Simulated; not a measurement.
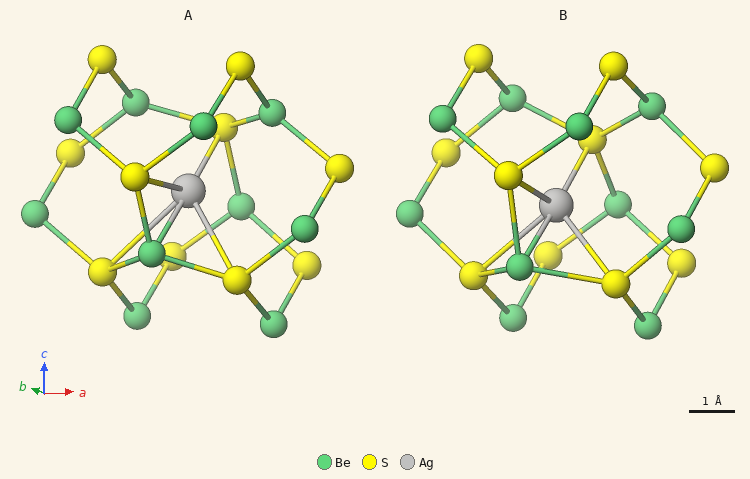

Two geometries of a defect cell of composition Be$_{32}$S$_{32}$Ag, drawn at one scale. One is the start of a relaxation, the other its converged end. The picture is a ball-and-stick view of the atoms within 4.2 Å of the atom that moves most (axes of the cell of the calculation (origin shifted)), seen slightly off an axis.

Method: DFT, PBEsol, PAW, plane waves. (plane-wave cutoff 420 eV; k-point mesh 1 × 1 × 1; mesh shifted by (0.25, 0.25, 0.25); collinear spin; atoms relaxed in a fixed cell; force threshold 0.03 eV/Å; at most 80 steps)

Question: Which of the two is the end point?

Answer: Structure B is the relaxed one. The energy falls by 2.052 eV per cell of the calculation in 6 geometry steps. Largest force component: 1.9 eV/Å at the start, 0.002 eV/Å at the end. The largest move is that of the Ag atom, 0.45 Å roughly along [−1 −1 −1]. Largest moves by element: Ag 0.45 Å, Be 0.41 Å, S 0.39 Å. The cell stays as it was. Among the contacts that change: Be–S 1.966 → 2.204 Å, Be–S 2.020 → 2.220 Å, Ag–S 2.673 → 2.501 Å, Be–S 2.061 → 2.217 Å. Bond angles that change, for instance: Be–S–Ag 77.0° → 93.5°, Be–S–Ag 78.8° → 93.9°, Be–S–Ag 77.8° → 92.3°. Cost: 36 s on 8 threads of Intel(R) Xeon(R) 6975P-C, peak memory 2.3 GiB.
